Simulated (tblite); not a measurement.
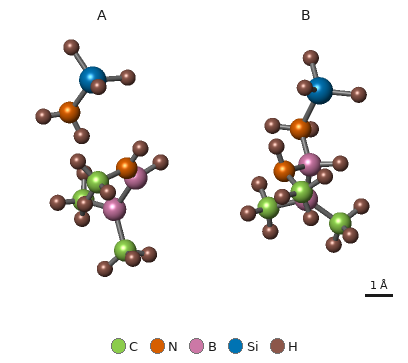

Two geometries of C$_{3}$H$_{16}$B$_{2}$N$_{2}$Si, drawn at one scale. One is the start of a relaxation, the other its converged end. The picture is a ball-and-stick view, seen from a free direction.

Method: GFN2-xTB geometry optimisation, gas phase in tblite 0.8.0. 

Which geometry has the lower energy?

Answer. Structure A is the relaxed one. An H atom moves most after the best rigid fit: 2.53 Å. By element the largest moves are H 2.53 Å, N 1.74 Å, B 1.23 Å, C 1.16 Å, Si 0.99 Å. Near-neighbour distances that change, for instance: B–N 1.543 → 3.477 Å, B–Si 2.781 → 4.038 Å, B–N 1.562 → 1.385 Å, N–Si 1.795 → 1.718 Å. Bonds break: B–N (1.54 → 3.48 Å). Among the angles between lasting bonds that change: C–N–B 111.8° → 127.3°, N–B–B 109.1° → 124.3°, B–B–H 107.8° → 121.2°. Among other motions, groups turn about B–C by about 35°, B–C by about 20°. The energy falls by 1.444 eV in 276 geometry steps.

Cost: the GFN2-xTB geometry optimisation behind this (24 atoms in its input) took 2 s (wall time) on one thread of Arm Neoverse V2, with a peak memory of 0.19 GiB. The host was shared with other jobs, which can slow a run.
